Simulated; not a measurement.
**Ge: 7 runs along one coordinate**

System: Ge (slab, 2 atoms in the cell).
Method: DFT LDA, scalar-relativistic, plane waves, PAW, no spin polarisation.

The 7 runs differ only in the geometry, by a shift of atoms along one path in a fixed cell. The shift s is measured from run 4: Ge2 moves along the Cartesian direction (0.00, 0.00, −1.00), and Ge1 with it in fixed proportion.

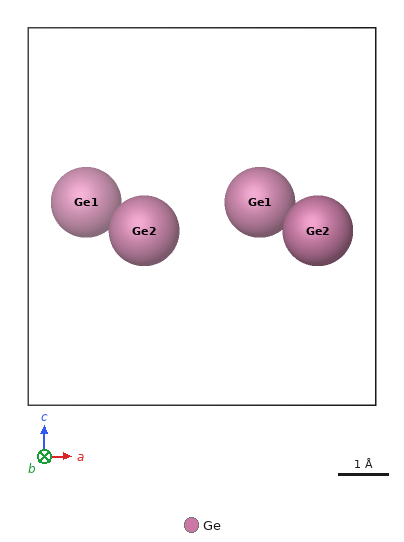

Figure 1. The structure of run 4 (spheres-only view of the 2 × 1 repeat of the cell, with the vacuum cut short, along the b axis; atoms are numbered from 1 in the order of the input).

**Input of run 4**
```yaml
crystal:
  lattice:
    - [4.022, 0.0, 0.0]
    - [-2.011, 3.483154174, 0.0]
    - [0.0, 0.0, 28.0]
  atoms:
    - { symbol: Ge, position: [0.3333333333, 0.6666666667, 0.5101964286] }
    - { symbol: Ge, position: [0.6666666667, 0.3333333333, 0.4898035714] }
  periodic: [true, true, false]
basis:
  ecutwfc: 420
kpoints:
  mp_grid: { grid: [12, 12, 1] }
hamiltonian:
  xc: lda
scf:
  occupations: { method: gaussian, width: 0.1 }
output:
  forces: true
  stress: true
  eigenvalues: true
```

Command:
```bash
dft run input.yaml --threads 1 --pin off --max-ram 3072MiB --backend cpu --events-out ev --progress --plain --runs-dir out
```

Lattice vectors (Å) and fractional positions of run 4:
```
   4.022000    0.000000    0.000000
  -2.011000    3.483154    0.000000
   0.000000    0.000000   28.000000
Ge  0.333333  0.666667  0.510196
Ge  0.666667  0.333333  0.489804
```

Run 3 differs from it as follows:
```diff
-    - { symbol: Ge, position: [0.3333333333, 0.6666666667, 0.5101964286] }
-    - { symbol: Ge, position: [0.6666666667, 0.3333333333, 0.4898035714] }
+    - { symbol: Ge, position: [0.3333333333, 0.6666666667, 0.5051071429] }
+    - { symbol: Ge, position: [0.6666666667, 0.3333333333, 0.4948928571] }
```

**Results, with one run withheld**

```csv
run,shift s of Ge2 (Å),"free energy per atom, from the lowest run given (meV)",force along the path (eV/Å)
1,−0.2855,93.52,0.000
2,−0.2140,82.15,0.614
3,−0.1425,?,?
4,0.0000,0.00,0.253
5,0.0715,8.11,−0.792
6,0.1430,58.93,−2.012
7,0.2145,153.17,−3.082
```

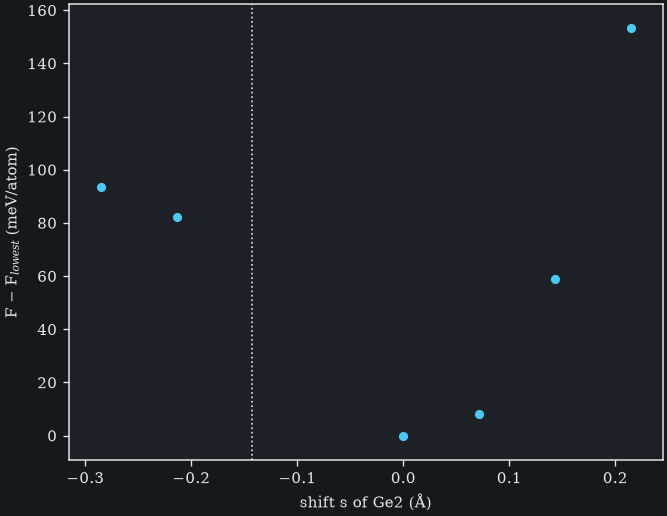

Figure 2. Free energy per atom of the runs given; the dotted line marks run 3.

Fit the runs given and predict run 3.

A cubic polynomial in the coordinate, fitted to the 6 runs given, misses them by at most 3.53 meV per atom. With x = s + 0.0117, it reads F = 3.5859 − 168.69 x + 2295.8 x² + 6204.7 x³ (meV per atom). At run 3 it gives 51.04 meV per atom, and the run itself gives 52.86. The slope of the fit gives a force −dF/ds of 0.902 eV/Å along the path (summed over the atoms that move), and the printed forces give 0.955 eV/Å. The fit has its minimum at s = 0.0208 Å. So low a polynomial doesn't follow these energies more closely.

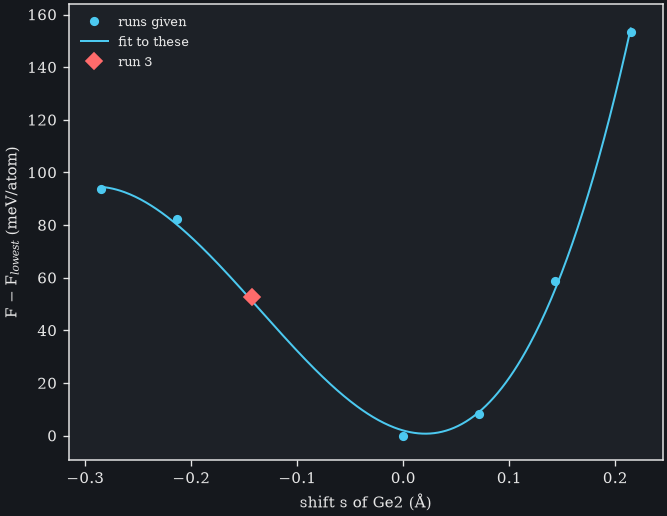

Figure 3. The fit and the withheld run.

**Output, shortened to warnings, some set-up lines, iterations and results (run 3)**
```
Basis set: ecut = 420 eV, 7689 PW (Γ)
Symmetry: 12 space group operations
k-points: 19 of 144
Initial density: superposition of atomic densities (neutral atoms: chi_scale 0, normalization atom), corrected by the library's trained network
[...]
SCF iter   1: F=—  HF=-8430.081708 eV  |F-HF|=—  |Δ(HF+E_count)|=         —  Δρ=1.56e-3  dr2=5.19e-3  ethr=1.77e-3  ⟨swp⟩=8.8  Hψ=2116  notcnv=0
SCF iter   2: F=—  HF=-8430.083121 eV  |F-HF|=—  |Δ(HF+E_count)|=   1.41e-3  Δρ=1.91e-4  dr2=1.58e-4  ethr=1.85e-5  ⟨swp⟩=3.0  Hψ=913  notcnv=0
SCF iter   3: F=—  HF=-8430.083068 eV  |F-HF|=—  |Δ(HF+E_count)|=   5.38e-5  Δρ=1.27e-4  dr2=4.17e-5  ethr=5.64e-7  ⟨swp⟩=3.0  Hψ=677  notcnv=0
SCF iter   4: F=—  HF=-8430.083055 eV  |F-HF|=—  |Δ(HF+E_count)|=   1.22e-5  Δρ=2.56e-5  dr2=2.16e-6  ethr=1.49e-7  ⟨swp⟩=3.3  Hψ=789  notcnv=0
SCF iter   5: F=—  HF=-8430.083053 eV  |F-HF|=—  |Δ(HF+E_count)|=   2.08e-6  Δρ=7.20e-6  dr2=2.16e-7  ethr=7.72e-9  ⟨swp⟩=2.6  Hψ=766  notcnv=0
SCF iter   6: F=-8430.083053 eV  HF=-8430.083053 eV  |F-HF|=9.15e-9  |Δ(HF+E_count)|=   7.30e-8  Δρ=1.67e-6  dr2=9.66e-9  ethr=3.57e-10  ⟨swp⟩=10.7  Hψ=1875  notcnv=0
SCF 1 converged in 6 iterations: F = -8430.083053 eV  dr2 = 9.66e-9
SCF converged after 6 iterations
Free energy (F): -8430.083053 eV
Harris-Foulkes:  -8430.083053 eV  (|F-HF|=9.15e-9)
Internal energy: -8430.081804 eV  (E = F + TS)
E sigma→0 (E₀):  -8430.082429 eV
Entropy (-TS):   -0.001249 eV (-0.624 meV/atom)
Fermi energy:    -4.676842 eV
--- Per-component energies (eV) ---
  E_band       = -676.756950
  E_kinetic    = 222.400461
  E_local      = -37239.037529  (includes V_loc(G=0)·N_el)
  E_nonlocal   = 842.436172
  E_hartree    = 18129.093302
  E_xc         = -149.008079
  E_vxc        = -128.381462  (∫ρ·V_xc dr)
  E_paw        = -3881.693501  (= ΣΔE_a)
  E_vpaw       = -632.352680  (= ΣTr[D̂ρ^β])
  E_aug_tail   = 0.000532  (compensation charges beyond the density's cutoff)
  E_ewald      = 13641.910186
  E_core_change = 3.816652  (= ΣΔE_core)
  E_smearing   = -0.001249  (= −TS)
  E_closure    = 0.000000  (closes the sum)
  Σ components = -8430.083053   (vs F -8430.083053, Δ=0.00e0)
--- Forces (eV/Å), atoms counted from 1 ---
  atom   1  Ge     0.00000000    -0.00000000     0.47737163
  atom   2  Ge     0.00000000     0.00000000    -0.47737163
  max |Σ_I F_I| component: 1.85e-17 eV/Å
--- 2D stress c σ (N/m, compression-positive) ---
       -0.558666       0.000000       0.000000
       -0.000000      -0.558666       0.000000
        0.000000       0.000000       0.000000
  P = ½ c Tr σ = -0.5587 N/m
  ° read free of the cell's end (the report's vacuum.weakly_bound_levels)
```

Timing: 7 timed runs behind this (LDA single point; inputs of 2 atoms) needed 5.5 to 6 s of wall time each (median 5.8 s), on one thread of Arm Neoverse V2. The hosts were shared, and the program was a development build.
